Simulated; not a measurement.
## I(V) of Ag(111) + 2 layers Au(111) / 5.0 Å vacuum / Ag(111)

What do a few layers of another metal do to the tunnel current? Case: Ag(111) + 2 layers Au(111) / 5.0 Å vacuum / Ag(111).

Calculated with an electronic-structure code; plane-wave DFT, PBE, PAW files; density and current solved under bias between two reservoirs (Landauer), atoms on ideal sites.

## Step 1: The structure

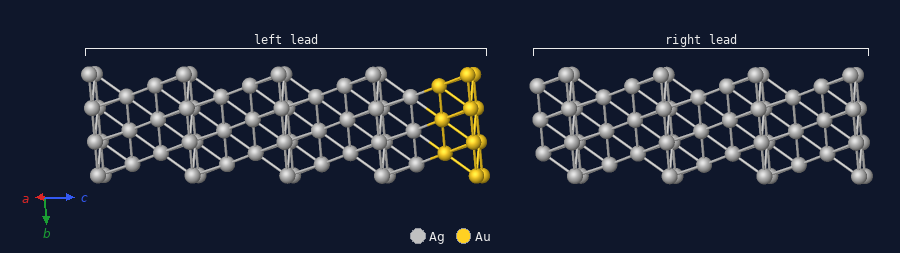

The starting structure, seen from the side, with the c axis across the page (silver light grey, gold yellow). 1×3×1 cells are drawn. Some periodic images of atoms are drawn too.

The cell holds 24 atoms: 22 Ag and 2 Au. Its edges and angles: a = 2.889 Å, b = 2.889 Å, c = 70.881 Å, α = 90.0°, β = 90.0°, γ = 120.0°. It derives from Ag and Au. Regions: left lead, 13 atoms (11 Ag and 2 Au); right lead, 11 atoms (11 Ag). Vacuum lies along c.

## Step 2: The bias sweep

The density is solved on a 8×8 mesh with one point along the slab's normal, since vacuum closes the cell; the transmission takes a finer 16×16 mesh, because tunnelling weighs small parts of the zone. The current is taken at 300 K, and the energy step of 0.036 eV resolves that Fermi function; the density is filled with the wider smearing of 0.1 eV, which the coarser mesh needs. The outer part of each lead acts as a reservoir. Both signs of the bias are run because the two electrodes differ.

File input.yaml:

```yaml
crystal:
  lattice:
    - [2.8893797293, 0.0, 0.0]
    - [-1.4446898646, 2.5022762467, 0.0]
    - [0.0, 0.0, 70.8810961925]
  atoms:
    - { symbol: Ag, position: [0.0, 0.0, 0.0987569377] }
    - { symbol: Ag, position: [0.3333333333, 0.6666666667, 0.1320404053] }
    - { symbol: Ag, position: [0.6666666667, 0.3333333333, 0.1653238729] }
    - { symbol: Ag, position: [0.0, 0.0, 0.1986073405] }
    - { symbol: Ag, position: [0.3333333333, 0.6666666667, 0.2318908082] }
    - { symbol: Ag, position: [0.6666666667, 0.3333333333, 0.2651742758] }
    - { symbol: Ag, position: [0.0, 0.0, 0.2984577434] }
    - { symbol: Ag, position: [0.3333333333, 0.6666666667, 0.331741211] }
    - { symbol: Ag, position: [0.6666666667, 0.3333333333, 0.3650246786] }
    - { symbol: Ag, position: [0.0, 0.0, 0.3983081463] }
    - { symbol: Ag, position: [0.3333333333, 0.6666666667, 0.4315916139] }
    - { symbol: Au, position: [0.6666666667, 0.3333333333, 0.4647781372] }
    - { symbol: Au, position: [0.0, 0.0, 0.4978677163] }
    - { symbol: Ag, position: [0.6666666667, 0.3333333333, 0.5684083861] }
    - { symbol: Ag, position: [0.0, 0.0, 0.6016918537] }
    - { symbol: Ag, position: [0.3333333333, 0.6666666667, 0.6349753214] }
    - { symbol: Ag, position: [0.6666666667, 0.3333333333, 0.668258789] }
    - { symbol: Ag, position: [0.0, 0.0, 0.7015422566] }
    - { symbol: Ag, position: [0.3333333333, 0.6666666667, 0.7348257242] }
    - { symbol: Ag, position: [0.6666666667, 0.3333333333, 0.7681091918] }
    - { symbol: Ag, position: [0.0, 0.0, 0.8013926595] }
    - { symbol: Ag, position: [0.3333333333, 0.6666666667, 0.8346761271] }
    - { symbol: Ag, position: [0.6666666667, 0.3333333333, 0.8679595947] }
    - { symbol: Ag, position: [0.0, 0.0, 0.9012430623] }
kpoints:
  mp_grid: { grid: [8, 8, 1] }
hamiltonian:
  xc: pbe
scf:
  occupations: { method: fermi_dirac, width: 0.1 }
  max_iter: 80
output:
  current_voltage:
    leads: [[4, 5], [17, 18]]
    bias: [0.5, -0.5, 1.0, -1.0]
    kmesh: [16, 16]
    de: 0.036
    electrode_ends: [12, 13]
  write_potential: true
  write_density: true
  volumetric_format: npy
  elf: true
```

On the command line:

```bash
$ dft run input.yaml --threads 4 --pin off --max-ram 15360MiB --backend cpu --events-out ev --progress --plain --runs-dir out
```

Numbers of over 12 decimals in the logs are rounded to 6 here.

Output:

```text
Engine: dft, aarch64-unknown-linux-gnu
Pseudopotentials: kind: paw
Pseudopotential: Ag, paw, valence charge 19, recommended cutoff 420 eV (normal), Ag.paw
Pseudopotential: Au, paw, valence charge 19, recommended cutoff 420 eV (normal), Au.paw
Functional definition: PBE
  parameter kappa = 0.804
  parameter beta = 0.066725
  exchange = pbe_x(kappa = kappa, mu = beta*pi^2/3)
  correlation = pbe_c(beta = beta)
Crystal: 24 atoms, lattice volume = 512.472 Å³
Basis set: ecut = 420 eV, 9993 PW (Γ)
Bands: 274, of which v1, the nominal top of the filled ones, is band 228 counted from 1 (227 counted from 0)
Symmetry: 6 space group operations
Space group: P3m1 (ITA 156), of the structure as read, at distance tolerance 8.0e-5 Å
k-points: 10 of 64 (time reversal used)
Non-local potential: Ag, projectors of the file, l = 0: 3, l = 1: 2, l = 2: 2, l = 3: 1
Non-local potential: Au, projectors of the file, l = 0: 3, l = 1: 2, l = 2: 2, l = 3: 1
PAW form: soft (Blöchl's): semilocal exchange-correlation on the pseudo side does not see the compensation charge
PAW one-centre angular grid: Ag, 590 points (default); XC on 64 Gauss nodes
PAW one-centre angular grid: Au, 590 points (default); XC on 64 Gauss nodes
Initial density: superposition of atomic densities (neutral atoms: chi_scale 0, normalization atom), corrected by the library's trained network
Initial wavefunctions: pseudopotential atomic-orbital guess
Functional: x = pbe(κ = 0.804, μ = 0.219515), c = pbe(β = 0.066725)
SCF iter   1: F=—  HF=-193289.158932 eV  |F-HF|=—  |Δ(HF+E_count)|=         —  Δρ=2.18e-3  dr2=4.28e0  ethr=1.77e-3  ⟨swp⟩=5.3  Hψ=8887  notcnv=0  defer=255
preconditioner: auto → LDOS  [metal: Δε(μ)=0.086 eV  Ē_g=10.569 eV  σ=0.100 eV  W_gap=0.21  n_scr=186 (ndim 8)  ℏωp=26.7 eV  f_vac=0.189  D(μ)=8.66/eV (n_scr^D=38)  β→1.0]
SCF iter   2: F=—  HF=-193289.133068 eV  |F-HF|=—  |Δ(HF+E_count)|=   2.59e-2  Δρ=1.03e-3  dr2=2.00e-2  ethr=9.40e-4  ⟨swp⟩=1.6  Hψ=3200  notcnv=0  defer=243
SCF iter   3: F=—  HF=-193289.127240 eV  |F-HF|=—  |Δ(HF+E_count)|=   5.83e-3  Δρ=9.34e-4  dr2=1.04e-2  ethr=4.38e-6  ⟨swp⟩=2.9  Hψ=5714  notcnv=0  defer=243
SCF iter   4: F=—  HF=-193289.125325 eV  |F-HF|=—  |Δ(HF+E_count)|=   1.91e-3  Δρ=1.55e-4  dr2=5.06e-4  ethr=2.29e-6  ⟨swp⟩=2.0  Hψ=4482  notcnv=0  defer=243
SCF iter   5: F=—  HF=-193289.125306 eV  |F-HF|=—  |Δ(HF+E_count)|=   1.92e-5  Δρ=5.18e-5  dr2=5.46e-5  ethr=1.11e-7  ⟨swp⟩=2.4  Hψ=4729  notcnv=0  defer=243
SCF iter   6: F=—  HF=-193289.125514 eV  |F-HF|=—  |Δ(HF+E_count)|=   2.08e-4  Δρ=1.57e-5  dr2=6.64e-6  ethr=1.20e-8  ⟨swp⟩=2.4  Hψ=3935  notcnv=0  defer=243
SCF iter   7: F=—  HF=-193289.125513 eV  |F-HF|=—  |Δ(HF+E_count)|=   6.83e-7  Δρ=4.92e-6  dr2=5.49e-7  ethr=1.46e-9  ⟨swp⟩=2.2  Hψ=4181  notcnv=0  defer=243
SCF iter   8: F=-193289.125513 eV  HF=-193289.125513 eV  |F-HF|=5.03e-8  |Δ(HF+E_count)|=   3.32e-8  Δρ=2.09e-6  dr2=5.62e-8  ethr=2.19e-11  ⟨swp⟩=13.0  Hψ=12459  notcnv=0
SCF 1 converged in 8 iterations: F = -193289.125513 eV  dr2 = 5.62e-8
  greatest PAW one-centre occupation: 1.000 electrons in one spin orbital (limit 2), on the Ag atom at site 7 (counted from 0), in its partial waves of l = 0
bias +0 V, iteration  1: dr2 5.70e-2 eV, mean Fermi level 13.1673 eV
bias +0 V, iteration  2: dr2 2.28e-3 eV, mean Fermi level 13.1628 eV
bias +0 V, iteration  3: dr2 5.75e-4 eV, mean Fermi level 13.1665 eV
bias +0 V, iteration  4: dr2 2.36e-5 eV, mean Fermi level 13.1664 eV
bias +0 V, iteration  5: dr2 1.09e-6 eV, mean Fermi level 13.1668 eV
bias +0 V, iteration  6: dr2 1.26e-7 eV, mean Fermi level 13.1670 eV
bias +0 V, iteration  7: dr2 1.95e-8 eV, mean Fermi level 13.1671 eV
bias +0.5 V, iteration  1: dr2 1.08e2 eV, mean Fermi level 13.1669 eV
bias +0.5 V, iteration  2: dr2 1.23e1 eV, mean Fermi level 13.1461 eV
bias +0.5 V, iteration  3: dr2 5.71e-1 eV, mean Fermi level 13.1495 eV
bias +0.5 V, iteration  4: dr2 8.20e-3 eV, mean Fermi level 13.1496 eV
bias +0.5 V, iteration  5: dr2 3.51e-5 eV, mean Fermi level 13.1492 eV
bias +0.5 V, iteration  6: dr2 1.57e-5 eV, mean Fermi level 13.1492 eV
bias +0.5 V, iteration  7: dr2 2.63e-6 eV, mean Fermi level 13.1491 eV
bias +0.5 V, iteration  8: dr2 1.34e-7 eV, mean Fermi level 13.1491 eV
bias +0.5 V, iteration  9: dr2 1.49e-8 eV, mean Fermi level 13.1491 eV
bias -0.5 V, iteration  1: dr2 1.89e-2 eV, mean Fermi level 13.1823 eV
bias -0.5 V, iteration  2: dr2 1.88e-3 eV, mean Fermi level 13.1830 eV
bias -0.5 V, iteration  3: dr2 1.67e-4 eV, mean Fermi level 13.1832 eV
bias -0.5 V, iteration  4: dr2 4.55e-5 eV, mean Fermi level 13.1836 eV
bias -0.5 V, iteration  5: dr2 1.43e-6 eV, mean Fermi level 13.1834 eV
bias -0.5 V, iteration  6: dr2 1.32e-7 eV, mean Fermi level 13.1834 eV
bias -0.5 V, iteration  7: dr2 1.02e-8 eV, mean Fermi level 13.1834 eV
bias +1 V, iteration  1: dr2 3.29e-1 eV, mean Fermi level 13.1249 eV
bias +1 V, iteration  2: dr2 2.87e-2 eV, mean Fermi level 13.1252 eV
bias +1 V, iteration  3: dr2 5.56e-3 eV, mean Fermi level 13.1243 eV
bias +1 V, iteration  4: dr2 3.10e-4 eV, mean Fermi level 13.1248 eV
bias +1 V, iteration  5: dr2 1.31e-5 eV, mean Fermi level 13.1246 eV
bias +1 V, iteration  6: dr2 1.17e-6 eV, mean Fermi level 13.1245 eV
bias +1 V, iteration  7: dr2 2.66e-7 eV, mean Fermi level 13.1245 eV
bias +1 V, iteration  8: dr2 2.94e-8 eV, mean Fermi level 13.1245 eV
bias -1 V, iteration  1: dr2 6.77e-1 eV, mean Fermi level 13.1931 eV
bias -1 V, iteration  2: dr2 2.27e-2 eV, mean Fermi level 13.1929 eV
bias -1 V, iteration  3: dr2 1.36e-2 eV, mean Fermi level 13.1909 eV
bias -1 V, iteration  4: dr2 3.47e-4 eV, mean Fermi level 13.1921 eV
bias -1 V, iteration  5: dr2 4.56e-5 eV, mean Fermi level 13.1917 eV
bias -1 V, iteration  6: dr2 3.32e-6 eV, mean Fermi level 13.1916 eV
bias -1 V, iteration  7: dr2 6.53e-7 eV, mean Fermi level 13.1915 eV
bias -1 V, iteration  8: dr2 7.34e-8 eV, mean Fermi level 13.1915 eV
transmission: 105 of 1050 steps passed
transmission: 210 of 1050 steps passed
[...]
transmission: 1110 of 1110 steps passed
WARN: The output density's exchange-correlation potential varies sharply where the density is thin. Do not read a vacuum level from v_tot or v_xc, or from such a field of the output density. On a cell that repeats whose density bears no net charge and no dipole along the vacuum's axis use v_es (v_loc + v_h of the components); under efield.dipole_correction with no amplitude use v_es + v_field, which holds any externa [...]
SCF converged after 8 iterations
Free energy (F): -193289.125513 eV
Harris-Foulkes:  -193289.125513 eV  (|F-HF|=5.03e-8)
Internal energy: -193288.836161 eV  (E = F + TS)
E sigma→0 (E₀):  -193288.980837 eV
Entropy (-TS):   -0.289352 eV (-12.056 meV/atom)
Fermi energy:    13.160011 eV
--- Per-component energies (eV) ---
  E_band       = -7569.354468
  E_kinetic    = 12815.215994
  E_local      = -746915.393094  (includes V_loc(G=0)·N_el)
  E_nonlocal   = 1907.491265
  E_hartree    = 370059.745066
  E_xc         = -4524.796960
  E_vxc        = -5720.441960  (∫ρ·V_xc dr)
  E_paw        = -105257.244891  (= ΣΔE_a)
  E_vpaw       = -9775.830521  (= ΣTr[D̂ρ^β])
  E_aug_tail   = 0.010138  (compensation charges beyond the density's cutoff)
  E_ewald      = 278626.136320
  E_smearing   = -0.289352  (= −TS)
  E_closure    = -0.000000  (closes the sum)
  Σ components = -193289.125513   (vs F -193289.125513, Δ=0.00e0)
--- Band table (eV; the first three rows and the last of 10) ---
  k-point 0: bands = [... 224 lower, 10.1643, 10.2162, 10.2162, 10.2346, 10.2346, 10.2653, 10.2653, 10.5069, ... 42 higher]
  k-point 1: bands = [... 224 lower, 10.2221, 10.2542, 10.2603, 10.3005, 10.5389, 10.6261, 10.9875, 10.9925, ... 42 higher]
  k-point 2: bands = [... 224 lower, 10.3687, 10.4307, 10.8870, 10.9523, 10.9970, 11.5174, 11.6266, 12.1541, ... 42 higher]
  k-point 9: bands = [... 224 lower, 15.5145, 15.6400, 15.6515, 15.7971, 15.8320, 15.9518, 16.0687, 16.1757, ... 42 higher]
--- Current–voltage curve ---
  leads      : [4, 5] from 7.00 to 30.59 and [17, 18] from 40.29 to 63.88 Å, reservoirs outside 22.01 and 48.87
  electrodes : end at 35.29 and 40.29 Å
  density    : 291 bands, filled at a thermal energy of 1.000e-1 eV; current at 300 K
  bias (V)   current (A)   every other point   every other energy   edges, levels   drop (V)   electrons moved   misfit (meV)   iterations
        +0      0.0000e0            0.0000e0             0.0000e0        0.0000e0     +0.000            0.00e0           46.7   7
      +0.5     1.3819e-6           1.5068e-6            1.3820e-6      2.2589e-13     +0.482           7.08e-3           46.6   9
      -0.5    -1.3296e-6          -1.4359e-6           -1.3297e-6      1.7053e-13     -0.485          -7.55e-3           47.6   7
        +1     2.4074e-6           2.5485e-6            2.4074e-6      4.1476e-15     +0.952           1.25e-2           51.0   8
        -1    -2.1450e-6          -2.2240e-6           -2.1450e-6      4.8627e-16     -0.969          -1.36e-2           50.2   8
  At 0 V the conductance is 2.8106e-6 S, 3.8874e13 S/m².
```

Elapsed: 8.8 min, on 4 threads of Arm Neoverse V2, shared host; peak memory 3.8 GiB.

Reading the cycles: dr2 is the Hartree energy of the density residual (eV), the measure of convergence; HF is the Harris–Foulkes estimate of the energy, which meets the free energy F at convergence.

This step gave:

- free energy: -193289.1255 eV
- energy at zero smearing: -193288.9808 eV
- Fermi energy: 13.16 eV
- conductance at 0 V: 3.89e13 S/m²
- conductance at 0 V per cell: 0.03628 G₀
- current at 0.5 V: 1.38e-6 A
- voltage drop at 0.5 V: 0.4822 V
- current at -0.5 V: -1.33e-6 A
- voltage drop at -0.5 V: -0.4846 V
- current at 1 V: 2.41e-6 A
- voltage drop at 1 V: 0.9520 V
- current at -1 V: -2.15e-6 A
- voltage drop at -1 V: -0.9690 V
- cell area: 7.230 Å²
- I/V at the lowest positive bias, per cell: 0.03567 G₀

Cell area 7.230 Å². The current through one cell, I by bias:

```tsv
bias (V)	current through one cell, I (μA)
-1.000	-2.15
-0.500	-1.33
0.000	0
0.500	1.38
1.000	2.41
```

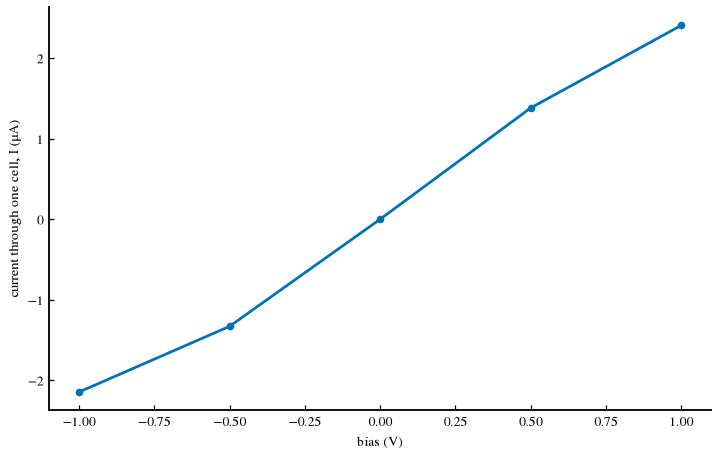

Current through one cell, I against bias.

Curves for up to five of the biases; the window between the two Fermi levels is ±V/2. Table of transmission per spin, zone mean by energy, zero at the mean Fermi level; read off at these points:

```tsv
energy (eV)	0 V	0.5 V	-0.5 V	1 V	-1 V
-0.70	-	-	-	0.0276	0.0246
-0.60	-	-	-	0.0282	0.0255
-0.50	-	0.0316	0.0305	0.0267	0.0231
-0.40	-	0.0331	0.0323	0.0280	0.0244
-0.30	-	0.0321	0.0318	0.0293	0.0259
-0.20	0.0391	0.0313	0.0297	0.0308	0.0275
-0.10	0.0410	0.0333	0.0318	0.0322	0.0290
0.00	0.0354	0.0355	0.0342	0.0331	0.0298
0.10	0.0382	0.0381	0.0369	0.0313	0.0280
0.20	0.0415	0.0406	0.0393	0.0328	0.0294
0.22	0.0423	0.0409	0.0395	0.0329	0.0295
0.30	-	0.0367	0.0350	0.0311	0.0270
0.40	-	0.0394	0.0375	0.0319	0.0286
0.47	-	0.0409	0.0386	0.0333	0.0299
0.50	-	0.0403	0.0382	0.0339	0.0305
0.60	-	-	-	0.0362	0.0327
0.70	-	-	-	0.0388	0.0350
```

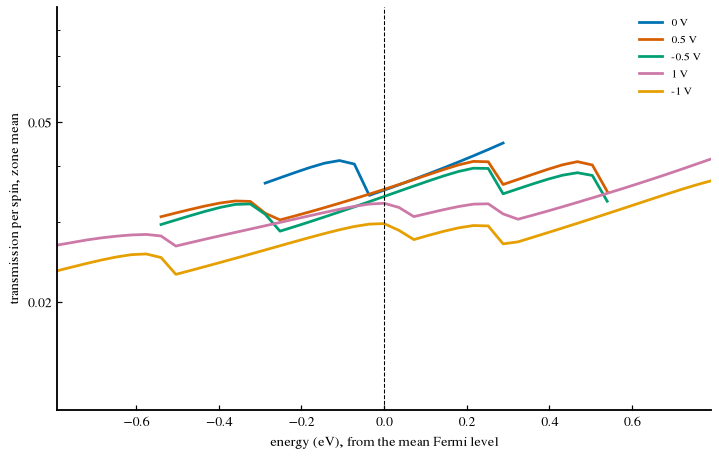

Transmission per spin, zone mean, plotted against energy.

The open channels of the leads at 0 V, zone mean by energy, zero at the Fermi level:

```tsv
energy (eV)	channels left	channels right
-0.288	0.832	0.832
-0.252	0.832	0.832
-0.216	0.832	0.832
-0.180	0.832	0.832
-0.144	0.832	0.832
-0.108	0.832	0.832
-0.072	0.832	0.832
-0.036	0.809	0.809
0.000	0.809	0.809
0.036	0.809	0.809
0.072	0.809	0.809
0.108	0.809	0.809
0.144	0.809	0.809
0.180	0.809	0.809
0.216	0.809	0.809
0.252	0.809	0.809
0.288	0.809	0.809
```

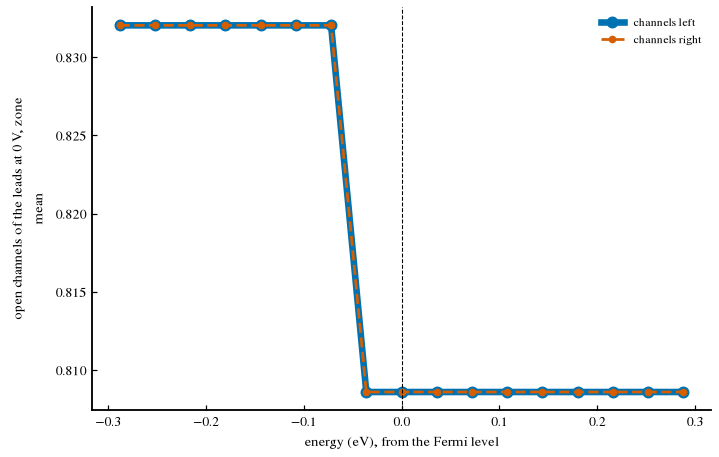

Open channels of the leads at 0 V, zone mean, plotted against energy.

The Hartree potential energy less that at 0 V, planar mean by z:

```tsv
z (Å)	0.5 V (eV)	-0.5 V (eV)	1 V (eV)	-1 V (eV)
0	-0.0202	0.00661	-0.0419	0.0154
5	0.206	-0.215	0.406	-0.436
10	0.232	-0.232	0.456	-0.473
15	0.228	-0.231	0.446	-0.472
20	0.225	-0.226	0.436	-0.461
25	0.223	-0.225	0.438	-0.452
30	0.223	-0.223	0.443	-0.440
35	0.221	-0.216	0.440	-0.411
40	-0.248	0.263	-0.468	0.520
45	-0.257	0.260	-0.509	0.515
50	-0.261	0.259	-0.525	0.511
55	-0.264	0.262	-0.533	0.515
60	-0.266	0.264	-0.537	0.521
65	-0.263	0.261	-0.532	0.517
70	-0.0610	0.0478	-0.123	0.0976
```

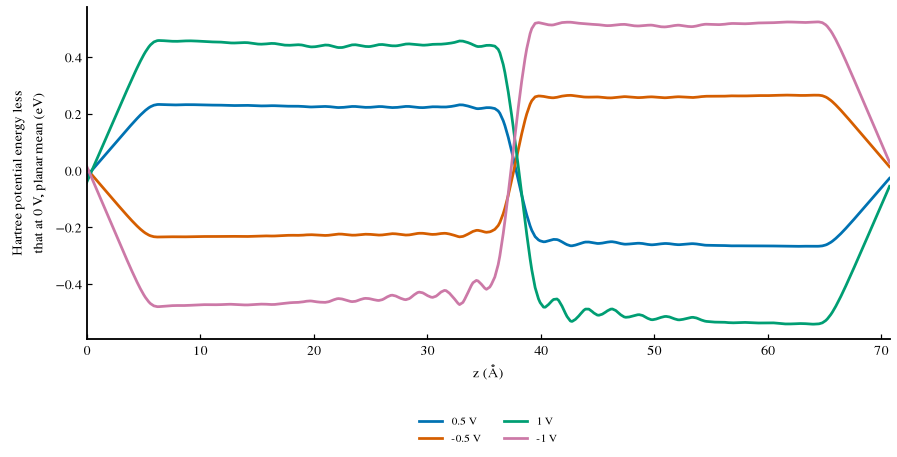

Hartree potential energy less that at 0 V, planar mean against z.

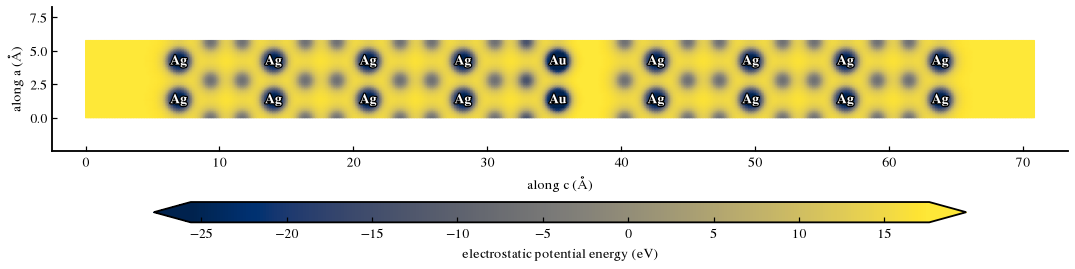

Electrostatic potential energy in the ca plane at fractional y = 1.000, with atoms of Ag and Au within 0.2 Å of it. With pseudopotentials it is smooth inside the atoms' cores, unlike the true potential. The map starts off the cell's origin, so that atoms lie inside it.

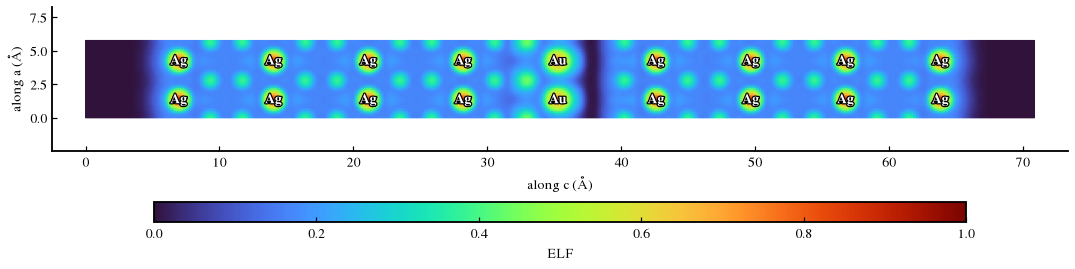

ELF in the ca plane at fractional y = 1.000, with atoms of Ag and Au within 0.2 Å of it. It is the smooth field of the valence electrons, not physical close to the nuclei. The map starts off the cell's origin, so that atoms lie inside it.

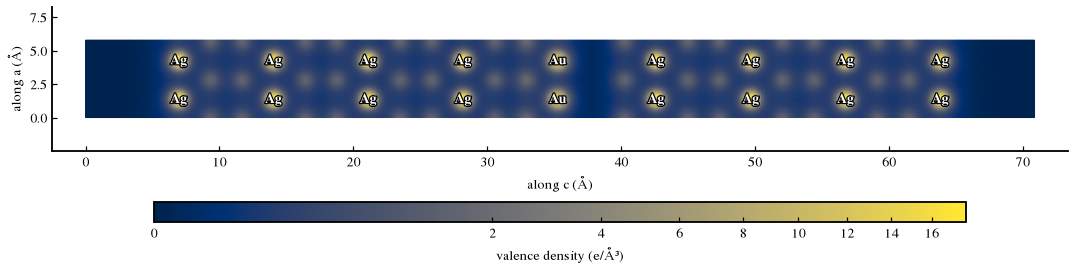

Valence density in the ca plane at fractional y = 1.000, with atoms of Ag and Au within 0.2 Å of it. It is the smooth field of the valence electrons, not physical close to the nuclei. The map starts off the cell's origin, so that atoms lie inside it. The colour scale is stretched toward low values.

The biased cycles converged, and the potential of a lead differs from one period to the next by at most 51 meV, more than the few hundredths of an eV wanted.

By hand: at 1 V the transmission averages 0.0311 per spin between −V/2 and V/2, so I ≈ G0 T V = 7.748×10⁻⁵ S × 0.0311 × 1 V = 2.4e-6 A, against 2.4e-6 A from the program's sum.

## Step 3: Slope of the curve

This step: plane-wave DFT, PBE, PAW files; density and current solved under bias between two reservoirs (Landauer), differences of the sweep.

The dI/dV by differences by bias:

```tsv
bias (V)	dI/dV by differences (G0 a cell)
-0.750	0.0210
-0.250	0.0343
0.250	0.0357
0.750	0.0265
```

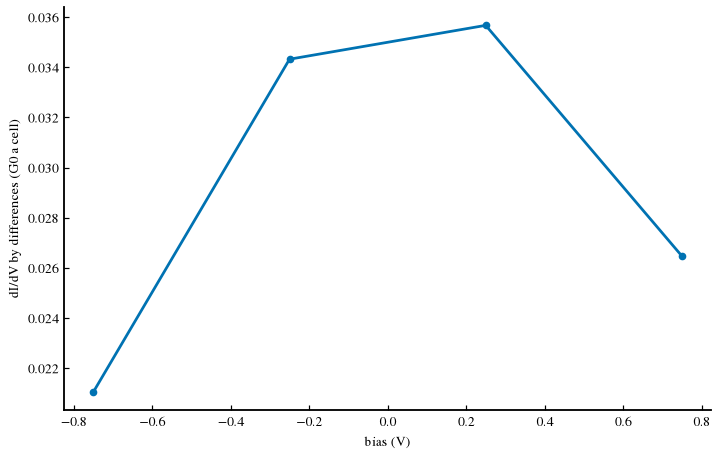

dI/dV by differences against bias.

Rectification, by row:

```tsv
|V| (V)	I(+V) / |I(-V)|
0.5	1.039
1	1.122
```

(Continued in part 2 of 2.)

[Logs are printed without paths, hosts, clocks, repeated set-up lines and the standing remarks that a program may print on its own settings, such as how far it seeks lower states.]

[Hosts, paths, dates, database ids (printed as entryN), source tags and the programs' standing remarks are cut or masked in the printed files.]
